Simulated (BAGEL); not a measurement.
# [SF3]+ (SMILES F[S+](F)F) at HF/6-31G(d) (density fitting with cc-pvqz-jkfit, spherical functions)

Aim: the vertical electron affinity of [SF3]+ at HF/6-31G* (density fitting with cc-pvqz-jkfit, spherical functions), from 2 runs. 

Program for the calculation: BAGEL 1.2.2.

**1. The system as given**

The species is [SF3]+ (4 atoms), meant as a singlet with charge +1. As SMILES, `F[S+](F)F`. Geometry: relaxed at PBE0-D4/def2-TZVP.

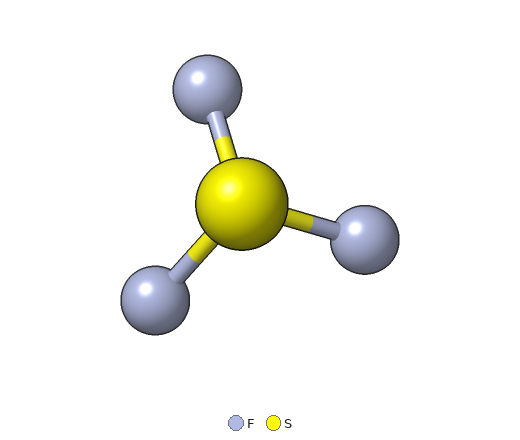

The structure, seen from a chosen angle (fluorine light blue, sulfur yellow).

**2. The energy at HF/6-31G(d) (density fitting with cc-pvqz-jkfit, spherical functions)**

Contents of input.json:

```json
{ "bagel" : [

{
  "title" : "molecule",
  "basis" : "6-31gs.json",
  "df_basis" : "cc-pvqz-jkfit",
  "angstrom" : true,
  "geometry" : [
    { "atom" : "F", "xyz" : [       0.623020,       0.191030,       1.167760 ] },
    { "atom" : "S", "xyz" : [       0.432770,      -0.058560,      -0.301740 ] },
    { "atom" : "F", "xyz" : [      -0.545420,      -1.197460,      -0.238600 ] },
    { "atom" : "F", "xyz" : [      -0.510370,       1.064990,      -0.627420 ] }
  ]
},

{ "title" : "hf", "charge" : 1 },

{ "title" : "print", "file" : "orbitals.molden", "orbitals" : true }

]}
```

The basis set 6-31G* is read from a file made from the Basis Set Exchange's data (not shown).

Run with:

```
$ BAGEL_NUM_THREADS=1 BAGEL input.json > input.out
```

What it wrote:

```text
* using 1 threads per process

  ===============================================================
  ===============================================================

  *** Geometry ***

  { "atom" : "F", "xyz" : [      1.177337,      0.360994,      2.206747 ] },
  { "atom" : "S", "xyz" : [      0.817817,     -0.110662,     -0.570206 ] },
  { "atom" : "F", "xyz" : [     -1.030694,     -2.262871,     -0.450889 ] },
  { "atom" : "F", "xyz" : [     -0.964460,      2.012539,     -1.185652 ] },

  Number of auxiliary basis functions:      466

  Since a DF basis is specified, we compute 2- and 3-index integrals:
    o Being stored without compression. Storage requirement is 0.013 GB

  Number of basis functions:       60
  Number of electrons      :       43

    * METHOD: MOLECULE                             0.20

  *** RHF ***

  === Nuclear Repulsion ===
   208.1441922264

      * DIIS with orbital gradients will be used.

  === RHF iteration (6-31gs.json) ===
      0       -695.12112459          0.03350116           0.05
      1       -695.29182982          0.02204905           0.05
      2       -695.40353229          0.00156609           0.04
      3       -695.40503497          0.00055577           0.04
      4       -695.40528785          0.00013346           0.04
      5       -695.40530665          0.00001994           0.04
      6       -695.40530692          0.00000411           0.04
      7       -695.40530693          0.00000078           0.05
      8       -695.40530693          0.00000035           0.04
      9       -695.40530693          0.00000011           0.04
     10       -695.40530693          0.00000003           0.04
     11       -695.40530693          0.00000001           0.04
    * SCF iteration converged.

    * Permanent dipole moment:
           (   -0.703351,     0.095174,     0.490387) a.u.

    * METHOD: HF                                   0.62

    * METHOD: PRINT                                0.02

  ===============================================================
```

It took 1.3 s on 1 thread of AMD EPYC 7R43 (Zen 3), shared host; peak memory 0.081 GiB.

**3. Doublet neutral SF3 at the same level**

Contents of job.json:

```json
{ "bagel" : [

{
  "title" : "molecule",
  "basis" : "6-31gs.json",
  "df_basis" : "cc-pvqz-jkfit",
  "angstrom" : "true",
  "geometry" : [
    { "atom" : "F", "xyz" : [    0.623020,    0.191030,    1.167760 ] },
    { "atom" : "S", "xyz" : [    0.432770,   -0.058560,   -0.301740 ] },
    { "atom" : "F", "xyz" : [   -0.545420,   -1.197460,   -0.238600 ] },
    { "atom" : "F", "xyz" : [   -0.510370,    1.064990,   -0.627420 ] }
  ]
},
{ "title" : "uhf", "nopen" : 1 },
{ "title" : "print", "file" : "orbitals.molden", "orbitals" : "true" }

]}
```

The basis set 6-31G* is read from a file made from the Basis Set Exchange's data (not shown).

Run with:

```
$ BAGEL_NUM_THREADS=1 BAGEL job.json > job.out
```

What it wrote:

```text
* using 1 threads per process

  ===============================================================
  ===============================================================

  *** Geometry ***

  { "atom" : "F", "xyz" : [      1.177337,      0.360994,      2.206747 ] },
  { "atom" : "S", "xyz" : [      0.817817,     -0.110662,     -0.570206 ] },
  { "atom" : "F", "xyz" : [     -1.030694,     -2.262871,     -0.450889 ] },
  { "atom" : "F", "xyz" : [     -0.964460,      2.012539,     -1.185652 ] },

  Number of auxiliary basis functions:      466

  Since a DF basis is specified, we compute 2- and 3-index integrals:
    o Being stored without compression. Storage requirement is 0.013 GB

  Number of basis functions:       60
  Number of electrons      :       43

    * METHOD: MOLECULE                             0.21

  *** Open-shell HF ***

  === Nuclear Repulsion ===
   208.1441922264

      * DIIS with orbital gradients will be used.

  === UHF iteration (6-31gs.json) ===
      0       -695.36907610          0.05741177           0.09
      1       -695.51645434          0.03638726           0.09
      2       -695.56989709          0.02166810           0.10
      3       -695.60097576          0.00090227           0.09
      4       -695.60138180          0.00027975           0.09
      5       -695.60147307          0.00008578           0.09
      6       -695.60152886          0.00003351           0.09
      7       -695.60154722          0.00002483           0.09
      8       -695.60155990          0.00001984           0.10
      9       -695.60156441          0.00001877           0.10
     10       -695.60156628          0.00001814           0.10
     11       -695.60156757          0.00001795           0.10
     12       -695.60156893          0.00001761           0.10
     13       -695.60157170          0.00001677           0.10
     14       -695.60158306          0.00001388           0.10
     15       -695.60158613          0.00001201           0.15
     16       -695.60158945          0.00000813           0.10
     17       -695.60159261          0.00001368           0.09
     18       -695.60159259          0.00000708           0.10
     19       -695.60159263          0.00000202           0.09
     20       -695.60159272          0.00000107           0.09
     21       -695.60159274          0.00000054           0.09
     22       -695.60159275          0.00000031           0.09
     23       -695.60159275          0.00000020           0.10
     24       -695.60159275          0.00000012           0.10
     25       -695.60159275          0.00000008           0.09
     26       -695.60159275          0.00000004           0.09
     27       -695.60159275          0.00000002           0.09
     28       -695.60159275          0.00000001           0.09
     29       -695.60159275          0.00000001           0.09
    * SCF iteration converged.

    * S^2 (UHF) is 0.7689

    * Permanent dipole moment:
           (   -0.135283,     0.065907,     0.047305) a.u.

    * METHOD: UHF                                  3.02

    * METHOD: PRINT                                0.02

  ===============================================================
```

It took 3.9 s on 1 thread of AMD EPYC 7R43 (Zen 3), shared host; peak memory 0.081 GiB.

**4. Summary of results**

Level: HF/6-31G* (density fitting with cc-pvqz-jkfit, spherical functions).

| quantity | value |
| --- | --- |
| singlet [SF3]+: total energy | -695.40531 Eh |
| singlet [SF3]+: HOMO energy | -23.33 eV |
| singlet [SF3]+: LUMO energy | -4.38 eV |
| singlet [SF3]+: HOMO–LUMO gap | 18.95 eV |
| doublet neutral SF3: total energy | -695.60159 Eh |
| doublet neutral SF3: dipole moment | 0.40 D |
| doublet neutral SF3: ⟨S²⟩ | 0.769 |
| vertical electron affinity (to the doublet neutral) | 5.341 eV |

At fixed nuclei the extra electron is bound by 5.34 eV (123 kcal/mol).
